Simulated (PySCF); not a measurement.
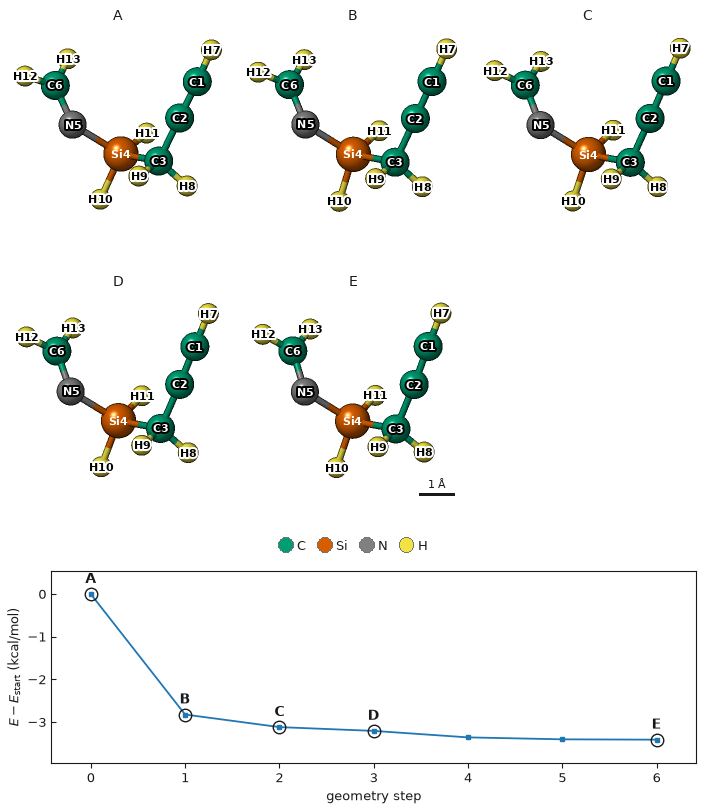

Frames of a relaxation of C4H7NSi, marked on the history of the run. Style: ball-and-stick. Shown at a tilt.

The start comes from GFN2-xTB. Its atoms were then displaced at random by about 0.01 Å.

Level of theory: PBE0-D3(BJ)/def2-SVP geometry optimisation, gas phase (PySCF). 

> What happens along the run?

Over 6 geometry steps the energy falls by 3.41 kcal/mol. The largest move after the best rigid fit is that of H13, 0.26 Å. Largest moves by element: H 0.26 Å, N 0.17 Å, C 0.13 Å, Si 0.12 Å. Among the contacts that change: Si4–H11 1.466 → 1.500 Å, C3–Si4 1.862 → 1.894 Å, C6–H12 1.079 → 1.107 Å, C1–H7 1.050 → 1.074 Å. Bond angles that change, for instance: Si4–N5–C6 136.4° → 125.1°, N5–Si4–H10 101.8° → 108.0°, N5–Si4–H11 117.8° → 113.1°. The run took 63 s on 1 thread of Arm Neoverse V1, on a shared host. From step 0 to 1: H12 moves most (0.14 Å), energy −2.82 kcal/mol. From step 1 to 2: H13 moves most (0.07 Å), energy −0.29 kcal/mol. From step 2 to 3: H atoms move most (0.06 Å), energy −0.09 kcal/mol. From step 3 to 6: H12 moves most (0.09 Å), energy −0.21 kcal/mol.
